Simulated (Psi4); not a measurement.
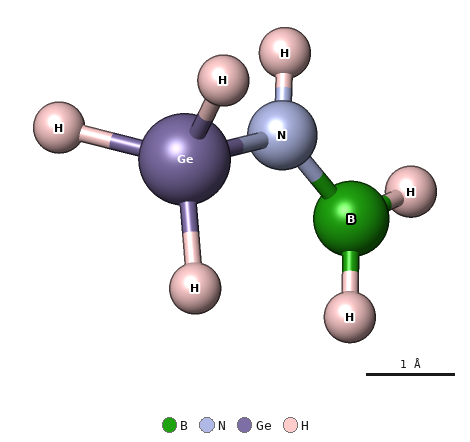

The structure (ball-and-stick view, seen at a tilt). Sticks mark near contacts.

# Polarizability calculation of GeBNH₆

- system: GeBNH₆
- method: HF/def2-SVPD, RHF (Psi4 1.11)

The geometry comes from this level: PBE0-D4/def2-TZVP.

Input (calc.py)
```python
import psi4

psi4.set_memory('1600 MB')
psi4.set_num_threads(1)
psi4.set_output_file('psi4.out', False)

geom = psi4.geometry("""
0 1
B     -0.874000     0.629500    -1.162900
N     -0.023300     0.687100    -0.062700
Ge     0.665200    -0.761400     0.866600
H     -1.217900    -0.440700    -1.581000
H     -1.249100     1.647000    -1.674800
H      0.253900     1.598400     0.272500
H      2.201600    -0.714800     0.804900
H      0.114900    -2.015200     0.184600
H      0.217300    -0.676000     2.335700
symmetry c1
""")

psi4.set_options(dict(puream=True, scf_type='pk'))

energy_value, wavefunction = psi4.properties("hf/def2-SVPD", properties=['dipole_polarizabilities'], return_wfn=True)
print(f'total energy {energy_value:.8f} hartree = {energy_value * 27.211386:.5f} eV')
for k, v in sorted(psi4.core.scalar_variables().items()):
    print(f'{k:45s} {v:18.10f}')
```

Launch command:
```bash
python calc.py
```

Output
```
Psi4 1.11 release

   => Loading Basis Set <=

    Name: DEF2-SVPD
    Role: ORBITAL
    Keyword: BASIS

         ---------------------------------------------------------
                                   SCF
                              RHF Reference
                        1 Threads,   1525 MiB Core
         ---------------------------------------------------------

  ==> Geometry <==

    Molecular point group: c1
    Full point group: C1

    Geometry (in Angstrom), charge = 0, multiplicity = 1:

       Center              X                  Y                   Z               Mass
    ------------   -----------------  -----------------  -----------------  -----------------
         B           -1.250709671496     1.013740094631    -1.646074975798    11.009305360000
         N           -0.400009671496     1.071340094631    -0.545874975798    14.003074004430
         GE           0.288490328504    -0.377159905369     0.383425024202    73.921177761000
         H           -1.594609671496    -0.056459905369    -2.064174975798     1.007825032230
         H           -1.625809671496     2.031240094631    -2.157974975798     1.007825032230
         H           -0.122809671496     1.982640094631    -0.210674975798     1.007825032230
         H            1.824890328504    -0.330559905369     0.321725024202     1.007825032230
         H           -0.261809671496    -1.630959905369    -0.298574975798     1.007825032230
         H           -0.159409671496    -0.291759905369     1.852525024202     1.007825032230

  Running in c1 symmetry.

  Rotational constants: A =      1.07657  B =      0.13142  C =      0.12251 [cm^-1]
  Rotational constants: A =  32274.76807  B =   3939.92705  C =   3672.85690 [MHz]
  Nuclear repulsion =  177.534512165479441

  Charge       = 0
  Multiplicity = 1
  Electrons    = 50
  Nalpha       = 25
  Nbeta        = 25

  ==> Algorithm <==

  SCF Algorithm Type is PK.
  DIIS enabled.
  MOM disabled.
  Fractional occupation disabled.
  Guess Type is SAD.
  Energy threshold   = 1.00e-06
  Density threshold  = 1.00e-06
  Integral threshold = 1.00e-12

  ==> Primary Basis <==

  Basis Set: DEF2-SVPD
    Blend: DEF2-SVPD
    Number of shells: 54
    Number of basis functions: 126
    Number of Cartesian functions: 134
    Spherical Harmonics?: true
    Max angular momentum: 2

  ==> Integral Setup <==

  Using in-core PK algorithm.
   Calculation information:
      Number of atoms:                   9
      Number of AO shells:              54
      Number of primitives:             96
      Number of atomic orbitals:       134
      Number of basis functions:       126

      Integral cutoff                 1.00e-12
      Number of threads:                 1

  Performing in-core PK
  Using 64024002 doubles for integral storage.
  We computed 1062671 shell quartets total.
  Whereas there are 1103355 unique shell quartets.

  ==> DiskJK: Disk-Based J/K Matrices <==

    J tasked:                  Yes
    K tasked:                  Yes
    wK tasked:                  No
    Memory [MiB]:             1144
    Schwarz Cutoff:          1E-12

  Minimum eigenvalue in the overlap matrix is 1.2172495395E-04.
  Reciprocal condition number of the overlap matrix is 1.3974096043E-05.
    Using symmetric orthogonalization.

  ==> Pre-Iterations <==

  SCF Guess: Superposition of Atomic Densities via on-the-fly atomic UHF (no occupation information).

   -------------------------
    Irrep   Nso     Nmo
   -------------------------
     A        126     126
   -------------------------
    Total     126     126
   -------------------------

  ==> Iterations <==

                        Total Energy        Delta E     RMS |[F,P]|

   @RHF iter SAD: -2153.19756280540241   -2.15320e+03   0.00000e+00
   @RHF iter   1: -2156.57769600890151   -3.38013e+00   1.71355e-02 DIIS/ADIIS
   @RHF iter   2: -2157.19240712653800   -6.14711e-01   1.41193e-02 DIIS/ADIIS
   @RHF iter   3: -2157.70374848160372   -5.11341e-01   6.84869e-04 DIIS/ADIIS
   @RHF iter   4: -2157.70778956128925   -4.04108e-03   1.40652e-04 DIIS/ADIIS
   @RHF iter   5: -2157.70807748112202   -2.87920e-04   4.18213e-05 DIIS
   @RHF iter   6: -2157.70810198660320   -2.45055e-05   1.57125e-05 DIIS
   @RHF iter   7: -2157.70810564339763   -3.65679e-06   3.98825e-06 DIIS
   @RHF iter   8: -2157.70810597241780   -3.29020e-07   8.01283e-07 DIIS
  Energy and wave function converged.

  ==> Post-Iterations <==

    Orbital Energies [Eh]
    ---------------------

    Doubly Occupied:

       1A   -405.215185     2A    -52.139357     3A    -46.240972
       4A    -46.240829     5A    -46.240787     6A    -15.553652
       7A     -7.594039     8A     -7.195855     9A     -5.174792
      10A     -5.173795    11A     -5.173569    12A     -1.651323
      13A     -1.648451    14A     -1.648158    15A     -1.644430
      16A     -1.643943    17A     -1.129343    18A     -0.744858
      19A     -0.706301    20A     -0.590659    21A     -0.530870
      22A     -0.502121    23A     -0.479774    24A     -0.446613
      25A     -0.419606

    Virtual:

      26A      0.076719    27A      0.090322    28A      0.115014
      29A      0.123857    30A      0.136981    31A      0.147668
      32A      0.157366    33A      0.187109    34A      0.193422
      35A      0.196245    36A      0.201955    37A      0.217048
      38A      0.234392    39A      0.239600    40A      0.261764
      41A      0.280521    42A      0.300477    43A      0.307280
      44A      0.330049    45A      0.339711    46A      0.341248
      47A      0.353185    48A      0.361011    49A      0.378914
      50A      0.397754    51A      0.405484    52A      0.413333
      53A      0.414135    54A      0.432095    55A      0.455373
      56A      0.459188    57A      0.462817    58A      0.491758
      59A      0.506117    60A      0.511628    61A      0.513834
      62A      0.521796    63A      0.539935    64A      0.545988
      65A      0.596233    66A      0.603517    67A      0.613589
      68A      0.656350    69A      0.683304    70A      0.699301
      71A      0.731717    72A      0.748725    73A      0.772918
      74A      0.807751    75A      0.810245    76A      0.862521
      77A      0.873399    78A      0.903706    79A      0.959458
      80A      0.964577    81A      1.023991    82A      1.095038
      83A      1.114690    84A      1.183774    85A      1.232557
      86A      1.277904    87A      1.287809    88A      1.319210
      89A      1.336708    90A      1.426547    91A      1.458284
      92A      1.526665    93A      1.595875    94A      1.679243
      95A      1.796468    96A      1.852392    97A      1.867232
      98A      1.925835    99A      1.978501   100A      1.986084
     101A      2.003796   102A      2.021017   103A      2.052605
     104A      2.143413   105A      2.153786   106A      2.179291
     107A      2.234732   108A      2.290614   109A      2.336263
     110A      2.360940   111A      2.373008   112A      2.416305
     113A      2.536257   114A      2.592499   115A      2.802152
     116A      2.843140   117A      2.967852   118A      3.006627
     119A      3.011984   120A      3.045093   121A      3.091769
     122A      3.132114   123A      3.160345   124A      3.287551
     125A      3.439051   126A      3.806471

    Final Occupation by Irrep:
              A
    DOCC [    25 ]
    NA   [    25 ]
    NB   [    25 ]

  @RHF Final Energy: -2157.70810597241780

   => Energetics <=

    Nuclear Repulsion Energy =            177.5345121654794411
    One-Electron Energy =               -3359.0272768545073632
    Two-Electron Energy =                1023.7846587166096697
    Total Energy =                      -2157.7081059724182523

Computation Completed

Properties will be evaluated at   0.000000,   0.000000,   0.000000 [a0]

Properties computed using the HF density matrix

 Multipole Moments:

 ------------------------------------------------------------------------------------
     Multipole            Electronic (a.u.)      Nuclear  (a.u.)        Total (a.u.)
 ------------------------------------------------------------------------------------

 L = 1.  Multiply by 2.5417464519 to convert [e a0] to [Debye]
 Dipole X            :          3.6928164           -3.3287215            0.3640948
 Dipole Y            :         -4.1085082            4.1632646            0.0547564
 Dipole Z            :          4.8906073           -4.4201616            0.4704457
 Magnitude           :                                                    0.5973964

 ------------------------------------------------------------------------------------

         ---------------------------------------------------------
                       CPSCF Linear Response Solver
         ---------------------------------------------------------

   ==> Requested Responses <==

    Dipole polarizabilities

   ==> Coupled-Perturbed RHF Solver <==

    Maxiter             =         100
    Convergence         =   1.000E-06
    Number of equations =           3
   -----------------------------------------------------
     Iter   Residual RMS      Max RMS  Remain  Time [s]
   -----------------------------------------------------
    Guess      1.943e+00    1.973e+00       3         1
        1      6.048e-01    6.255e-01       3         2
        2      1.689e-01    2.040e-01       3         3
        3      5.677e-02    6.152e-02       3         4
        4      1.746e-02    1.987e-02       3         5
        5      5.061e-03    5.937e-03       3         6
        6      1.669e-03    2.083e-03       3         7
        7      5.446e-04    6.910e-04       3         8
        8      1.276e-04    1.574e-04       3         9
        9      2.491e-05    3.017e-05       3        10
       10      5.221e-06    7.113e-06       3        11
       11      1.005e-06    1.195e-06       1        12
       12      6.743e-07    2.037e-07       0        12
   -----------------------------------------------------

    Solver has converged.

   ==> Response Properties <==

    => Dipole polarizabilities <=

              X          Y          Z
    ----- ---------- ---------- ----------
      X     49.09151   -2.37899    6.87736
      Y     -2.37899   50.23279   -3.24533
      Z      6.87736   -3.24533   52.81881

	total time  =         17 seconds =       0.28 minutes
```

Standard output
```
total energy -2157.70810597 hartree = -58714.22815 eV
CURRENT ENERGY                                  -2157.7081059724
CURRENT REFERENCE ENERGY                        -2157.7081059724
DD SOLVATION ENERGY                                 0.0000000000
DIPOLE POLARIZABILITY XX                           49.0915054705
DIPOLE POLARIZABILITY XY                           -2.3789916830
DIPOLE POLARIZABILITY XZ                            6.8773647359
DIPOLE POLARIZABILITY YX                           -2.3789905047
DIPOLE POLARIZABILITY YY                           50.2327920082
DIPOLE POLARIZABILITY YZ                           -3.2453322261
DIPOLE POLARIZABILITY ZX                            6.8773647997
DIPOLE POLARIZABILITY ZY                           -3.2453330334
DIPOLE POLARIZABILITY ZZ                           52.8188130440
HF KINETIC ENERGY                                2156.9352801185
HF POTENTIAL ENERGY                             -4314.6433860909
HF TOTAL ENERGY                                 -2157.7081059724
HF VIRIAL RATIO                                     2.0003582981
NUCLEAR REPULSION ENERGY                          177.5345121655
ONE-ELECTRON ENERGY                             -3359.0272768545
PCM POLARIZATION ENERGY                             0.0000000000
PE ENERGY                                           0.0000000000
SCF ITERATION ENERGY                            -2157.7081059724
SCF ITERATIONS                                      8.0000000000
SCF TOTAL ENERGY                                -2157.7081059724
TWO-ELECTRON ENERGY                              1023.7846587166
```

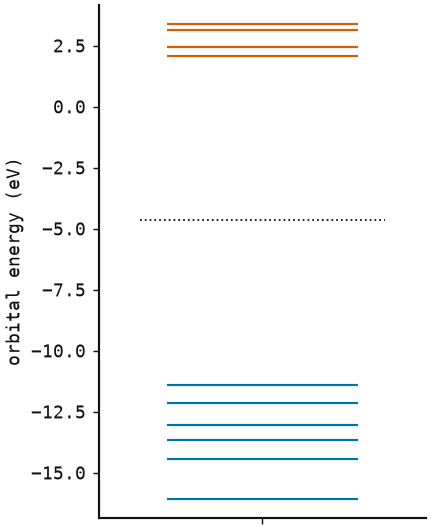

Orbital energies near the frontier; the dotted line parts filled from empty levels, and levels within 0.02 eV of each other stand side by side. Highest filled −11.42 eV, lowest empty 2.09 eV, 13.51 eV apart.

Summary

- outcome: converged
- total energy: −2157.708106 hartree
- basis functions: 126
- HOMO: −11.42 eV
- LUMO: 2.09 eV
- dipole moment: 1.52 D
- hardware: 1 thread of AMD EPYC (Zen 3), 24 GiB of memory available, shared host
- wall time: 18 s
- peak memory: 0.68 GiB
